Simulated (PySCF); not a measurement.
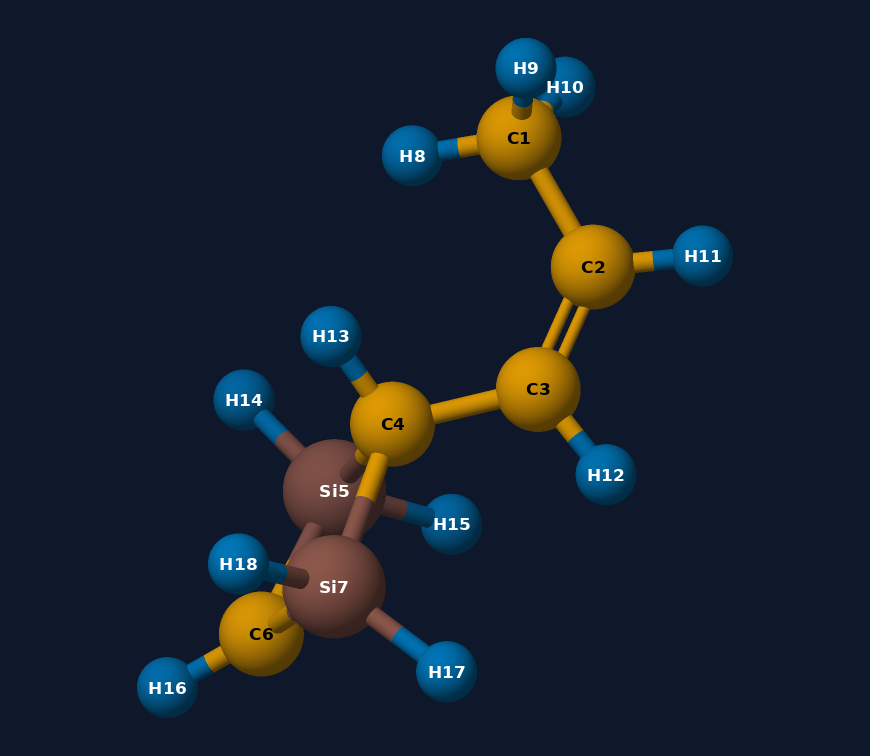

State: neutral, doublet. Computed geometry: GFN2-xTB optimisation. No frequency run is at hand to confirm it as a minimum. Method: UKS B3LYP, pcH-1 on C H Si, non-relativistic (PySCF 2.14.0). Fermi-contact and spin-dipolar terms alone, no spin-orbit part.

### Which nucleus has the largest dipolar (anisotropic) hyperfine coupling?

13C at C6: principal values −70.3, −68.6, 138.9 MHz.

List the isotropic and dipolar parts for the nuclei with the largest dipolar parts, one of each equivalent set.

```json
{"atom": "C6", "isotope": "13C", "a_iso (MHz)": "90.9", "dipolar part (MHz)": "−70.3, −68.6, 138.9"}
{"atom": "H16", "isotope": "1H", "a_iso (MHz)": "−52.7", "dipolar part (MHz)": "−33.8, −1.3, 35.2"}
{"atom": "C4", "isotope": "13C", "a_iso (MHz)": "21.6", "dipolar part (MHz)": "−2.7, −2.7, 5.4"}
{"atom": "H13", "isotope": "1H", "a_iso (MHz)": "−6.1", "dipolar part (MHz)": "−2.8, −2.1, 5.0"}
{"atom": "H18", "isotope": "1H", "a_iso (MHz)": "44.1", "dipolar part (MHz)": "−2.8, −2.0, 4.9"}
{"atom": "H14", "isotope": "1H", "a_iso (MHz)": "37.8", "dipolar part (MHz)": "−2.8, −2.0, 4.8"}
{"atom": "H15", "isotope": "1H", "a_iso (MHz)": "61.1", "dipolar part (MHz)": "−3.0, −1.8, 4.8"}
{"atom": "H17", "isotope": "1H", "a_iso (MHz)": "54.2", "dipolar part (MHz)": "−3.0, −1.8, 4.8"}
```

The geometry is semi-empirical. Around Si such bond lengths and angles can be off by a tenth of an ångström or more and by several degrees, and values that hang on the shape move with them.

Run time: the PySCF run behind this (18 atoms in its input) took 1.9 min (wall time) on one thread of Arm Neoverse V2, with a peak memory of 0.96 GiB. The host was shared with other jobs.
